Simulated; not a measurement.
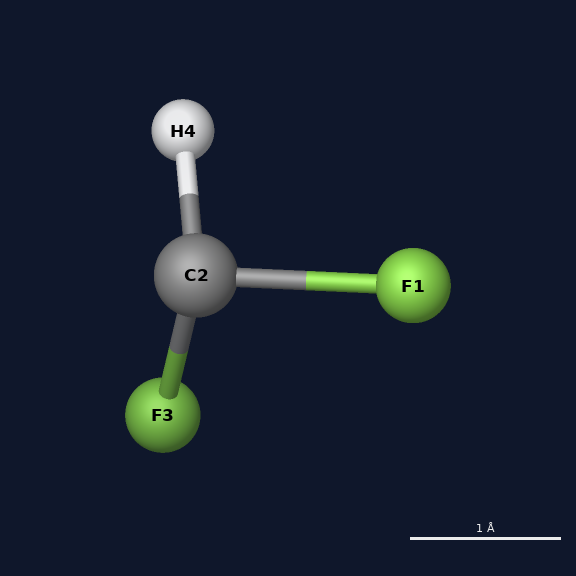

The atoms are numbered. State: charge −1, singlet. Computed geometry: PBE0-D4/def2-TZVPD optimisation. No frequency run is at hand to confirm it as a minimum.

What are the angles F1–C2–F3, F1–C2–H4?

| angle | degrees |
| --- | --- |
| F1–C2–F3 | 100.9 |
| F1–C2–H4 | 99.3 |

Timing: the PBE0-D4/def2-TZVPD run behind this (4 atoms in its input) needed 7 s of wall time on 2 threads of AMD EPYC 7B13. The host was shared, and the program was a development build.
